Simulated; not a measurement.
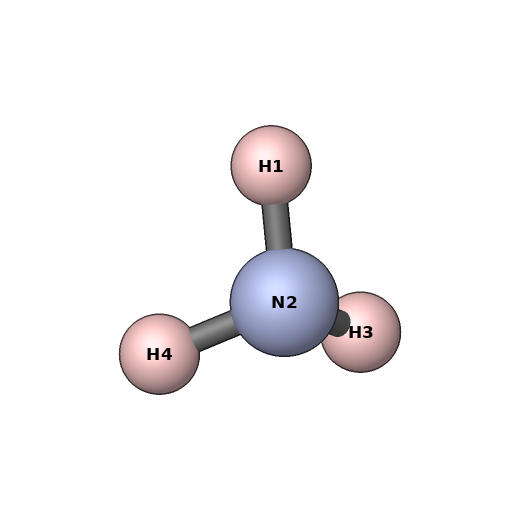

The questions are on Mulliken charges. Computed geometry: PBE0-D4/def2-TZVP optimisation. Properties computed with RKS PBE0-D4/def2-TZVP.

List the Mulliken charges.

| atom | value (e) |
| --- | --- |
| H1 | 0.23 |
| N2 | −0.70 |
| H3 | 0.23 |
| H4 | 0.23 |

Mulliken values depend strongly on the basis set and can even reverse the polarity of a bond.

The PBE0-D4/def2-TZVP relaxation behind this (4 atoms in its input) took 0.8 s (wall time) on 4 threads of Arm Neoverse V2. The host was shared, and the program was a development build.
